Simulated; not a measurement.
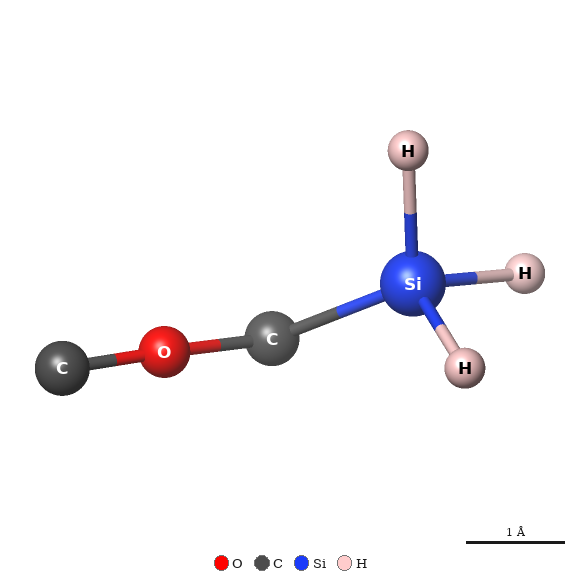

Source: calculation with the program.

State: charge −1, singlet.

What is the molecular formula?

C2H3OSi(-), 7 atoms: 2 carbon, 3 hydrogen, 1 oxygen and 1 silicon.

Count the bonded pairs by element.

3 Si–H, 2 C–O, 1 C–Si. Sticks follow a distance rule.

Give the symmetry (Schoenflies symbol).

Cs.

The PBE0-D4/def2-TZVPD run behind this (7 atoms in its input) took 30 s of wall time on 2 threads of Arm Neoverse V1. The host was shared, and the program was a development build.
